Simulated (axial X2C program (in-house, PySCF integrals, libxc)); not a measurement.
## Relativistic diatomic calculation, with input and output: ThN⁺

- system: ThN⁺. The reference is closed-shell ThN⁺; the roots are vertical excitation energies. The distance is the PBE0 minimum at charge 1.
- method: EOM-EE-CCSD, two-component X2C with atomic mean-field Coulomb and Gaunt terms, Th dyall-cv3z, N dyall-av3z (cores contracted) (axial X2C program (in-house, PySCF integrals, libxc))

Input:
```
{"zs": [90, 7], "q": 1, "bas": ["dyall-cv3z", "dyall-av3z"], "r0": 2.03, "eom": "ee", "thr": -2.0, "nmax": 88}
```

The line is the task of a batch: nuclear charges, charge, bases, a first guess of the distance and further settings. This report covers the levels named above. The log is that of the reference distance 1.765 Å.

Launched within a batch (the task file carries these settings):
```bash
python <driver script> task.json out
```

Log:
```
two-component X2C + atomic mean field  HF
basis functions 284  fitting functions 1231  grid points 5078
iter        total energy     max residual
   1     -26526.551141322     8.14e-01
   2     -26526.591690396     9.24e-03
   3     -26526.592920183     7.40e-03
   4     -26526.594116560     2.88e-03
   5     -26526.594341004     7.89e-04
   6     -26526.594374728     6.59e-04
   7     -26526.594386443     2.80e-04
   8     -26526.594390368     9.42e-05
   9     -26526.594391025     2.19e-05
  10     -26526.594391133     1.32e-05
  11     -26526.594391148     4.54e-06
  12     -26526.594391152     1.63e-06
  13     -26526.594391153     4.89e-07
converged
one-electron -36357.65417568  Coulomb 10136.19237074  exact exchange -465.80140399  xc functional 0.00000000  nuclear repulsion 188.88478350  atomic mean-field constant -28.21596572
correlated 16  virtual 382  natural virtual 88  E(MP2) -0.518192343  MP2 remainder -0.122333503
iter   CCSD correlation   residual
   1     -0.368635455   2.04e-01
   2     -0.383306233   1.01e-01
   3     -0.387012555   3.01e-02
   4     -0.387629863   1.58e-02
   5     -0.387748021   9.17e-03
   6     -0.387818185   6.09e-03
   7     -0.387824335   3.59e-03
   8     -0.387837621   1.59e-03
   9     -0.387873687   7.43e-04
  10     -0.387855871   4.06e-04
  11     -0.387863981   2.23e-04
  12     -0.387859751   1.19e-04
  13     -0.387859260   5.85e-05
  14     -0.387859188   3.20e-05
  15     -0.387858834   1.76e-05
  16     -0.387858700   9.36e-06
  17     -0.387858739   6.15e-06
  18     -0.387858628   3.88e-06
  19     -0.387858662   2.20e-06
  20     -0.387858638   1.31e-06
  21     -0.387858630   7.98e-07
(T) -0.01721375996497297  T1 0.0370  D1 0.0862  max T2 0.041
EOM-EE-CCSD roots
2*Omega      energy/Eh   energy/eV  one-particle weight
    0       0.06125657      1.6669      0.931
    0       0.07213475      1.9629      0.917
    0       0.10836447      2.9487      0.928
    0       0.10879988      2.9606      0.927
    0       0.11076002      3.0139      0.925
    2       0.06129836      1.6680      0.931
    2       0.08517488      2.3177      0.923
    2       0.10564189      2.8747      0.928
    2       0.11382438      3.0973      0.922
    4       0.08758994      2.3834      0.921
    4       0.10074074      2.7413      0.918
    4       0.10428643      2.8378      0.928
    6       0.09686708      2.6359      0.924
```

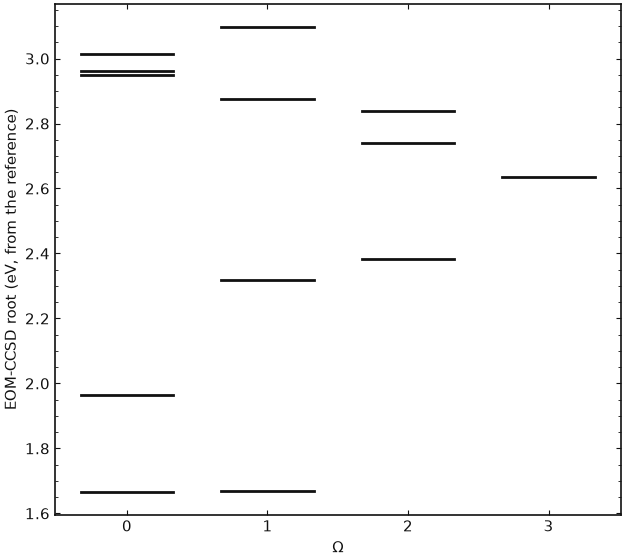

Figure 1. EOM-CCSD roots by Ω at 1.76 Å. The lowest has Ω = 0 and lies at 1.667 eV, with one-particle weight 0.93.

Summary:

- outcome: converged
- HF energy of the reference ThN⁺: −26526.59439 hartree
- MP2 energy of the reference ThN⁺: −26527.11258 hartree
- CCSD energy of the reference ThN⁺ (with the MP2 share of the virtual spinors left out of the coupled-cluster step): −26527.10458 hartree
- CCSD(T) energy of the reference ThN⁺: −26527.12180 hartree
- T1 diagnostic (spinor form; for a closed shell √2 times the usual value): 0.037
- hardware: 1 thread of Arm Neoverse N1, 54 GiB of memory available, shared host
- wall time: 3 min
- peak memory: 1 GiB
